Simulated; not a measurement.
GeH$_{2}$ClOF$_{3}$: geometry relaxation

System: GeH$_{2}$ClOF$_{3}$.
Method: RKS B3LYP/def2-SVP.

The input holds or restrains some coordinates. It belongs to a series of runs on one base structure; here: pulled along the bonds that form and break, towards end A. Figures and captions count atoms from 1; the log counts them from 0 in places.

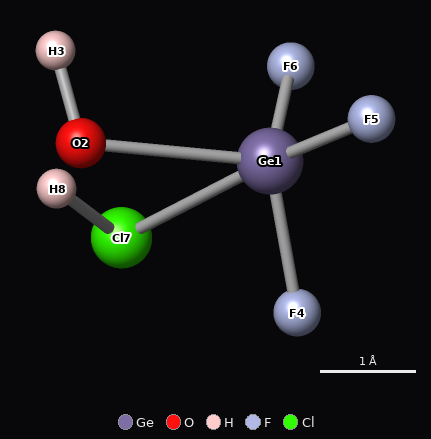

**Figure 1.** The input geometry (ball-and-stick view, seen at a tilt; atoms are numbered from 1 in the order of the input). Sticks mark near contacts. Bond lengths as drawn: Cl–Ge 2.52 Å, Cl–H 1.61 Å, F–Ge 1.68 Å, Ge–O 2.12 Å and H–O 1.01 Å.

## Input
```yaml
crystal:
  periodic: [false, false, false]
  atoms:
    - { symbol: Ge, position_ang: [0.0, 0.0, 0.0] }
    - { symbol: O, position_ang: [0.0, 0.0, 2.12] }
    - { symbol: H, position_ang: [-0.9095, -0.2814, 2.4571] }
    - { symbol: F, position_ang: [1.5842, 0.0, -0.5594] }
    - { symbol: F, position_ang: [-0.7913, 1.3709, -0.5594] }
    - { symbol: F, position_ang: [-0.7913, -1.3709, -0.5594] }
    - { symbol: Cl, position_ang: [1.3153, -1.9973, 0.7946] }
    - { symbol: H, position_ang: [0.6933, -1.0528, 1.9346] }
basis:
  gaussian: { orbitals: def2-SVP }
hamiltonian:
  xc: b3lyp
relax:
  f_tol: 0.15
  max_steps: 25
  restrain:
    - { distance: [0, 6], at: 3.42, k: 30.0 }
    - { distance: [7, 1], at: 2.21, k: 30.0 }
    - { distance: [0, 1], at: 1.77, k: 30.0 }
    - { distance: [7, 6], at: 1.37, k: 30.0 }
```

Machine: 4 threads of Intel Xeon (Granite Rapids), 32 GiB of memory available, shared host.

Launched with:
```bash
dft run input.yaml --threads 4 --pin off --max-ram 5120MiB --backend cpu --events-out ev --progress --plain --runs-dir out
```

## Log
```
The last accepted step is kept in [file] (removed where the run ends without a failure and the disk answers)
Engine: dft, x86_64-unknown-linux-gnu
Functional definition: B3LYP
  parameter a0 = 0.2
  parameter ax = 0.72
  parameter ac = 0.81
  exchange = (1 - a0 - ax)*slater_x + ax*b88_x + a0*exact_x
  correlation = (1 - ac)*vwn_rpa_c + ac*lyp_c
1176 factors; integrals over basis functions are off by at most 2.2e-4 eV
mean field evaluation 1: about -79246.8400 eV, gradient 7.0e1 eV
mean field evaluation 2: about -79229.8759 eV, gradient 1.2e2 eV
mean field evaluation 4: about -79254.8246 eV, gradient 5.6e0 eV
mean field evaluation 8: about -79254.9026 eV, gradient 3.8e-1 eV
mean field evaluation 16: about -79254.9028 eV, gradient 1.0e-4 eV
mean field -79254.90283965 eV, -2912.5639584544 hartree, gradient 1.4e-5 eV, S^2 0.000000; 0 other end points of the search recorded, 0 dependent functions left out
the calculation of the forces begins
reference -79254.90305137 eV, -2912.5639662350 hartree; 43, 43 occupied and 73, 73 virtual orbitals, 1176 factors
relax step   1: F+E_penalty+E_count = -79254.90283965 eV  Δ(F+E_penalty+E_count) = +0.000e0 eV  max|allowed force component| = 2.840e0 eV/Å  E_restraint = 27.95791657 eV  max|allowed force component, restraints' pulls added| = 2.722e1 eV/Å  Δτ_max = 0.0000 Å  (30 SCF iters, accepted)
  distance Ge 0 - Cl 6 = 2.5200 Å
  distance H 7 - O 1 = 1.2741 Å
  distance Ge 0 - O 1 = 2.1200 Å
  distance H 7 - Cl 6 = 1.6058 Å
these checks for a lower state are left out or cut short: starts, cluster_reference, orbital_swaps, neighbouring_geometries, increment
1176 factors; integrals over basis functions are off by at most 3.0e-4 eV
mean field -79255.48832421 eV, -2912.5854746152 hartree, gradient 1.6e-5 eV, S^2 0.000000; 0 other end points of the search recorded, 0 dependent functions left out
[... from here on the field's lines of each further geometry are left out, up to the last ...]
relax step   2: F+E_penalty+E_count = -79255.48832421 eV  Δ(F+E_penalty+E_count) = -5.855e-1 eV  max|allowed force component| = 3.425e0 eV/Å  E_restraint = 13.69420696 eV  max|allowed force component, restraints' pulls added| = 2.017e1 eV/Å  Δτ_max = 0.1950 Å  (37 SCF iters, accepted)
relax step   3: F+E_penalty+E_count = -79255.98949588 eV  Δ(F+E_penalty+E_count) = -5.012e-1 eV  max|allowed force component| = 5.040e0 eV/Å  E_restraint = 4.25035671 eV  max|allowed force component, restraints' pulls added| = 9.944e0 eV/Å  Δτ_max = 0.1947 Å  (35 SCF iters, accepted)
relax step   4: F+E_penalty+E_count = -79256.54908974 eV  Δ(F+E_penalty+E_count) = -5.596e-1 eV  max|allowed force component| = 3.895e0 eV/Å  E_restraint = 0.37801187 eV  max|allowed force component, restraints' pulls added| = 3.838e0 eV/Å  Δτ_max = 0.1929 Å  (30 SCF iters, accepted)
relax step   5: F+E_penalty+E_count = -79256.97284416 eV  Δ(F+E_penalty+E_count) = -4.238e-1 eV  max|allowed force component| = 1.297e0 eV/Å  E_restraint = 0.02429707 eV  max|allowed force component, restraints' pulls added| = 1.206e0 eV/Å  Δτ_max = 0.1905 Å  (29 SCF iters, accepted)
relax step   6: F+E_penalty+E_count = -79257.05423704 eV  Δ(F+E_penalty+E_count) = -8.139e-2 eV  max|allowed force component| = 1.007e0 eV/Å  E_restraint = 0.01680418 eV  max|allowed force component, restraints' pulls added| = 6.715e-1 eV/Å  Δτ_max = 0.1999 Å  (30 SCF iters, accepted)
relax step   7: F+E_penalty+E_count = -79257.05536338 eV  Δ(F+E_penalty+E_count) = -1.126e-3 eV  max|allowed force component| = 1.064e0 eV/Å  E_restraint = 0.01227883 eV  max|allowed force component, restraints' pulls added| = 7.408e-1 eV/Å  Δτ_max = 0.1933 Å  (30 SCF iters, accepted)
relax step   8: F+E_penalty+E_count = -79257.06935743 eV  Δ(F+E_penalty+E_count) = -1.399e-2 eV  max|allowed force component| = 7.907e-1 eV/Å  E_restraint = 0.02572185 eV  max|allowed force component, restraints' pulls added| = 3.246e-1 eV/Å  Δτ_max = 0.2000 Å  (29 SCF iters, accepted)
relax step   9: F+E_penalty+E_count = -79257.08062893 eV  Δ(F+E_penalty+E_count) = -1.127e-2 eV  max|allowed force component| = 7.698e-1 eV/Å  E_restraint = 0.02074324 eV  max|allowed force component, restraints' pulls added| = 1.730e-1 eV/Å  Δτ_max = 0.1698 Å  (30 SCF iters, accepted)
relax step  10: F+E_penalty+E_count = -79257.08926094 eV  Δ(F+E_penalty+E_count) = -8.632e-3 eV  max|allowed force component| = 7.514e-1 eV/Å  E_restraint = 0.02133279 eV  max|allowed force component, restraints' pulls added| = 4.966e-2 eV/Å  Δτ_max = 0.0892 Å  (29 SCF iters, accepted)
relax step  11: F+E_penalty+E_count = -79257.03132922 eV  Δ(F+E_penalty+E_count) = +5.793e-2 eV  max|allowed force component| = 1.514e0 eV/Å  E_restraint = 0.00536413 eV  max|allowed force component, restraints' pulls added| = 1.514e0 eV/Å  Δτ_max = 0.1949 Å  (29 SCF iters, rejected (line search))
relax step  12: F+E_penalty+E_count = -79257.08826428 eV  Δ(F+E_penalty+E_count) = +9.967e-4 eV  max|allowed force component| = 8.018e-1 eV/Å  E_restraint = 0.02059106 eV  max|allowed force component, restraints' pulls added| = 4.265e-1 eV/Å  Δτ_max = 0.0903 Å  (30 SCF iters, rejected (line search))
the calculation of the forces begins
reference -79257.09233879 eV, -2912.6444210640 hartree; 43, 43 occupied and 73, 73 virtual orbitals, 1176 factors
relax step  13: F+E_penalty+E_count = -79257.09211227 eV  Δ(F+E_penalty+E_count) = -2.851e-3 eV  max|allowed force component| = 7.558e-1 eV/Å  E_restraint = 0.02139646 eV  max|allowed force component, restraints' pulls added| = 1.018e-1 eV/Å  Δτ_max = 0.0440 Å  (29 SCF iters, accepted)
```

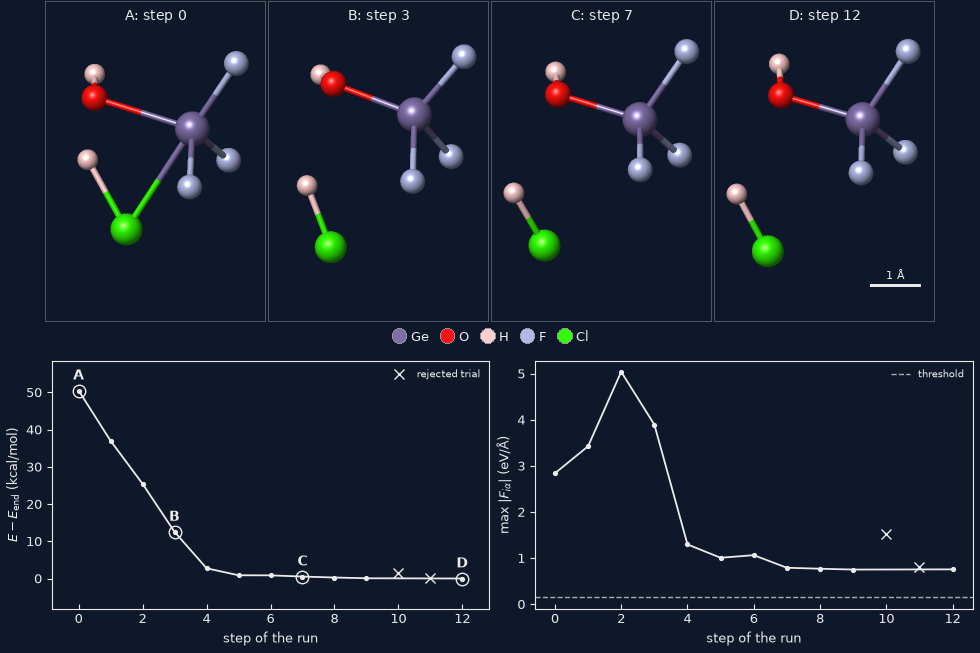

**Figure 2.** Frames of the restrained relaxation (ball-and-stick view, seen at a tilt) above the curves, on which the letters mark them (the first geometry is step 0 here and step 1 in the log).

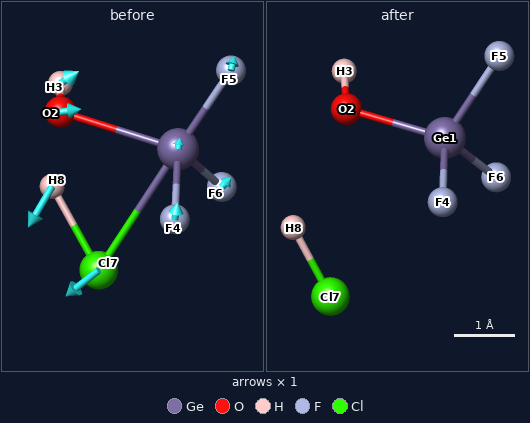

**Figure 3.** Before (left) and after (right) the restrained relaxation, at one scale (ball-and-stick view, seen at a tilt). The teal arrows give the displacements, at true length. After 12 geometry steps the energy has fallen by 50.5 kcal/mol. The largest force component goes from 2.8 to 0.76 eV/Å. The line search rejected the trial steps at points 10, 11 (counted from 0) and went back. The largest move after the best rigid fit is that of H8, 0.80 Å. Largest moves by element: H 0.80 Å, Cl 0.78 Å, O 0.36 Å, F 0.31 Å, Ge 0.19 Å. Among the contacts that change: Ge1–Cl7 2.520 → 3.424 Å, Ge1–O2 2.120 → 1.762 Å, Cl7–H8 1.606 → 1.333 Å, Ge1–F5 1.679 → 1.718 Å. Bonds break: Ge1–Cl7 (2.52 → 3.42 Å). Among the angles that change: F5–Ge1–F6 109.5° → 105.1°, O2–Ge1–F6 109.5° → 113.6°, Ge1–O2–H3 109.5° → 112.8°. (Atoms are counted from 1 in the order of the input.)

```
  distance Ge 0 - Cl 6 = 3.4238 Å
  distance H 7 - O 1 = 2.2071 Å
  distance Ge 0 - O 1 = 1.7620 Å
  distance H 7 - Cl 6 = 1.3334 Å
1176 factors; integrals over basis functions are off by at most 7.3e-4 eV
mean field -79257.09211227 eV, -2912.6444127395 hartree, gradient 1.4e-5 eV, S^2 0.000000; 1 other end points of the search recorded, 0 dependent functions left out
the calculation of the forces begins
reference -79257.09233879 eV, -2912.6444210640 hartree; 43, 43 occupied and 73, 73 virtual orbitals, 1176 factors
Total energy: -79257.09233879 eV, -2912.6444210640 hartree
Atom 0 at    -0.139383     0.134362     0.032507 Å, force    -0.064926     0.095520     0.201614 eV/Å
Atom 1 at    -0.094155     0.102610     1.793657 Å, force    -0.054376    -0.076335    -0.188889 eV/Å
Atom 2 at    -0.978202     0.041646     2.191342 Å, force     0.080807     0.039325    -0.046928 eV/Å
Atom 3 at     1.451402     0.288511    -0.561944 Å, force     0.000863    -0.004124    -0.002406 eV/Å
Atom 4 at    -1.021301     1.507784    -0.503440 Å, force    -0.001295    -0.004733     0.010013 eV/Å
Atom 5 at    -0.945680    -1.210395    -0.656230 Å, force     0.006448     0.000451    -0.004725 eV/Å
Atom 6 at     1.581720    -2.572782     1.229119 Å, force    -0.202771     0.679714     0.755831 eV/Å
Atom 7 at     1.246300    -1.623237     2.103089 Å, force     0.235251    -0.729819    -0.724510 eV/Å
Dipole moment:    -0.320183     0.083280     0.534170 e Å
```

## Trajectory as extended XYZ (Å, eV, eV/Å), 13 frames, from step=1 to step=13
```
8
Properties=species:S:1:pos:R:3:forces:R:3 step=1 energy=-79254.90284
Ge    0.0000    0.0000    0.0000    1.2564  -1.7107   2.8395
O     0.0000    0.0000    2.1200   -1.2720  -0.6046  -1.6573
H    -0.9095   -0.2814    2.4571    1.3608   0.4683  -0.5160
F     1.5842    0.0000   -0.5594    1.1350   2.5577  -1.6345
F    -0.7913    1.3709   -0.5594   -0.5857   0.9160  -0.0164
F    -0.7913   -1.3709   -0.5594   -2.2614  -0.1953  -1.1034
Cl    1.3153   -1.9973    0.7946    0.4674  -1.5705   2.5210
H     0.6933   -1.0528    1.9346   -0.1005   0.1391  -0.4330
8
Properties=species:S:1:pos:R:3:forces:R:3 step=2 energy=-79255.48832
Ge   -0.0517    0.0788    0.0274    2.0191  -3.4245   3.0221
O    -0.0760    0.1037    2.0512   -0.6131  -0.5865  -2.1284
H    -0.9082   -0.2757    2.4547    0.7665   0.5745  -0.8137
F     1.5680    0.0265   -0.5615   -0.4909   1.4829  -0.2658
F    -0.8115    1.4036   -0.5695   -1.2920   2.2152  -0.7718
F    -0.8047   -1.3499   -0.5591   -0.8980   0.6802  -0.1942
Cl    1.4038   -2.1378    0.8968   -0.4256   0.2129   2.5119
H     0.7810   -1.1808    1.8882    0.9340  -1.1546  -1.3601
8
Properties=species:S:1:pos:R:3:forces:R:3 step=3 energy=-79255.98950
Ge   -0.1096    0.1585    0.0663    2.8558  -5.0402   2.6319
O    -0.1579    0.2178    1.9700   -0.6761  -0.6693  -1.5446
H    -0.9043   -0.2677    2.4393    0.9003   0.7870  -1.1954
F     1.5434    0.0365   -0.5502   -1.5132   1.1422   0.5012
F    -0.8347    1.4439   -0.5869   -1.8096   3.2097  -1.4767
F    -0.8034   -1.3317   -0.5519   -0.2789   1.3599   0.3614
Cl    1.4757   -2.2502    0.9812   -0.4917   0.4856   1.8981
H     0.8915   -1.3387    1.8605    1.0132  -1.2749  -1.1760
8
Properties=species:S:1:pos:R:3:forces:R:3 step=4 energy=-79256.54909
Ge   -0.1633    0.2136    0.0962    2.3664  -3.8949   0.4867
O    -0.2226    0.2919    1.8794   -0.3407  -0.4365  -0.2131
H    -0.8843   -0.2459    2.3852    0.5067   0.5633  -0.9186
F     1.4924    0.0649   -0.5199   -1.5155   0.9012   0.7151
F    -0.8734    1.5126   -0.6190   -1.1295   2.0054  -0.9708
F    -0.8124   -1.2940   -0.5361   -0.2055   1.2812   0.5077
Cl    1.5666   -2.3920    1.0753   -0.3128   0.3244   0.9839
H     0.9978   -1.4826    1.8669    0.6309  -0.7441  -0.5910
8
Properties=species:S:1:pos:R:3:forces:R:3 step=5 energy=-79256.97284
Ge   -0.1679    0.1898    0.0544    0.8641  -1.2967  -0.1758
O    -0.1961    0.2472    1.8084   -0.0305  -0.2328   0.1980
H    -0.8949   -0.2471    2.2790    0.1555   0.2279  -0.4507
F     1.4657    0.1741   -0.5274   -0.7538   0.2355   0.3397
F    -0.9020    1.5659   -0.5997   -0.3792   0.5321  -0.2757
F    -0.9334   -1.2363   -0.5665    0.0202   0.6401   0.2133
Cl    1.5799   -2.5111    1.2019   -0.3265   0.6999   0.7954
H     1.1493   -1.5139    1.9780    0.4502  -0.8060  -0.6443
8
Properties=species:S:1:pos:R:3:forces:R:3 step=6 energy=-79257.05424
Ge   -0.1359    0.1373    0.0496   -0.3106   0.3125   0.3008
O    -0.1615    0.1637    1.8148   -0.4614  -0.3928  -0.0273
H    -1.0116   -0.1708    2.1858    0.6715   0.2603  -0.3225
F     1.4720    0.2301   -0.5098    0.0424  -0.0764   0.0146
F    -0.9183    1.5460   -0.5453   -0.0090  -0.0575  -0.0413
F    -1.0064   -1.1942   -0.5853    0.0441   0.0067  -0.0521
Cl    1.5272   -2.5939    1.2763   -0.1112   0.9545   0.6188
H     1.3351   -1.4496    1.9420    0.1341  -1.0072  -0.4910
8
Properties=species:S:1:pos:R:3:forces:R:3 step=7 energy=-79257.05536
Ge   -0.1611    0.1585    0.0186    0.1074  -0.0906   0.2769
O    -0.1242    0.1253    1.7804   -0.5582  -0.2286   0.0547
H    -0.9632   -0.2086    2.1698    0.5498   0.2542  -0.2953
F     1.4442    0.2189   -0.5645   -0.0940   0.0038  -0.0013
F    -0.9341    1.5786   -0.5435   -0.0859   0.0996  -0.0476
F    -1.0464   -1.1555   -0.6385    0.0319   0.0614  -0.0057
Cl    1.5430   -2.5397    1.2800   -0.1359   0.9639   0.9663
H     1.3426   -1.5089    2.1258    0.1850  -1.0637  -0.9480
8
Properties=species:S:1:pos:R:3:forces:R:3 step=8 energy=-79257.06936
Ge   -0.1226    0.1600    0.0284    0.0131   0.3783  -0.0274
O    -0.0586    0.1585    1.7887    0.3549   0.0498  -0.4004
H    -0.8975   -0.1160    2.1730   -0.3246  -0.0821   0.1877
F     1.4459    0.4131   -0.6121   -0.1499  -0.1465   0.1523
F    -1.0582    1.4980   -0.5222    0.0342  -0.1715   0.0681
F    -0.8693   -1.2365   -0.6231   -0.0183   0.0528  -0.0339
Cl    1.3749   -2.6424    1.3095    0.0546   0.7100   0.6363
H     1.2861   -1.5661    2.0859    0.0359  -0.7907  -0.5827
8
Properties=species:S:1:pos:R:3:forces:R:3 step=9 energy=-79257.08063
Ge   -0.1408    0.1642    0.0302    0.0910  -0.0717   0.1979
O    -0.0809    0.1518    1.7912   -0.0601  -0.0554  -0.2132
H    -0.9389   -0.0835    2.1779    0.0072   0.0512   0.0300
F     1.4565    0.2891   -0.5597   -0.0667   0.0651  -0.0158
F    -1.0271    1.5198   -0.5345    0.0032   0.0289  -0.0162
F    -0.9332   -1.2109   -0.6156   -0.0437   0.0584  -0.0232
Cl    1.5163   -2.5761    1.2428   -0.1345   0.6934   0.7692
H     1.2488   -1.5860    2.0958    0.2037  -0.7698  -0.7286
8
Properties=species:S:1:pos:R:3:forces:R:3 step=10 energy=-79257.08926
Ge   -0.1369    0.1418    0.0323   -0.0665   0.0877   0.2081
O    -0.0898    0.1261    1.7939    0.0815  -0.0878  -0.2380
H    -0.9624    0.0008    2.1955   -0.0497   0.0352  -0.0074
F     1.4532    0.2946   -0.5645   -0.0014  -0.0012   0.0034
F    -1.0216    1.5070   -0.5168   -0.0065   0.0134   0.0015
F    -0.9414   -1.2116   -0.6415    0.0016  -0.0008  -0.0026
Cl    1.5693   -2.5734    1.2322   -0.2078   0.6813   0.7514
H     1.2303   -1.6168    2.0970    0.2488  -0.7278  -0.7163
8
Properties=species:S:1:pos:R:3:forces:R:3 step=11 energy=-79257.03133 accepted=F
Ge   -0.1408    0.1029    0.0368   -0.2170   0.2317   0.1795
O    -0.1120    0.0618    1.7983   -1.4198   0.0485   0.5196
H    -1.0207    0.1857    2.2153    1.5137  -0.1783  -0.7770
F     1.4480    0.2630   -0.5557    0.0623  -0.0415  -0.0322
F    -1.0060    1.4968   -0.4808   -0.0040  -0.0257   0.0324
F    -0.9719   -1.2096   -0.6862    0.0790  -0.0265   0.0411
Cl    1.7094   -2.5427    1.1909   -0.5787   0.9277   1.1129
H     1.1946   -1.6893    2.1094    0.5647  -0.9358  -1.0763
8
Properties=species:S:1:pos:R:3:forces:R:3 step=12 energy=-79257.08826 accepted=F
Ge   -0.1399    0.1211    0.0347   -0.1610   0.1579   0.2040
O    -0.1100    0.0726    1.7960   -0.3508  -0.0416  -0.0681
H    -1.0057    0.0798    2.1907    0.4265   0.0135  -0.2005
F     1.4515    0.2887   -0.5538    0.0279  -0.0424   0.0082
F    -1.0147    1.5067   -0.4869    0.0046  -0.0363   0.0207
F    -0.9492   -1.2087   -0.6796    0.0338   0.0024  -0.0018
Cl    1.5617   -2.5934    1.2380   -0.1304   0.7482   0.7319
H     1.3070   -1.5983    2.0890    0.1495  -0.8018  -0.6944
8
Properties=species:S:1:pos:R:3:forces:R:3 step=13 energy=-79257.09211
Ge   -0.1394    0.1344    0.0325   -0.0649   0.0955   0.2016
O    -0.0942    0.1026    1.7937   -0.0544  -0.0763  -0.1889
H    -0.9782    0.0416    2.1913    0.0808   0.0393  -0.0469
F     1.4514    0.2885   -0.5619    0.0009  -0.0041  -0.0024
F    -1.0213    1.5078   -0.5034   -0.0013  -0.0047   0.0100
F    -0.9457   -1.2104   -0.6562    0.0064   0.0005  -0.0047
Cl    1.5817   -2.5728    1.2291   -0.2028   0.6797   0.7558
H     1.2463   -1.6232    2.1031    0.2353  -0.7298  -0.7245
```

## Key numbers

- outcome: converged under the restraints of the input
- total energy: −79257.0923 eV
- mean-field energy: −79257.0923 eV
- largest force (length of the vector) at the end, held atoms and coordinates included: 1.055 eV/Å
- wall time: 21 s (CPU time 75 s)
- peak memory: 0.32 GiB
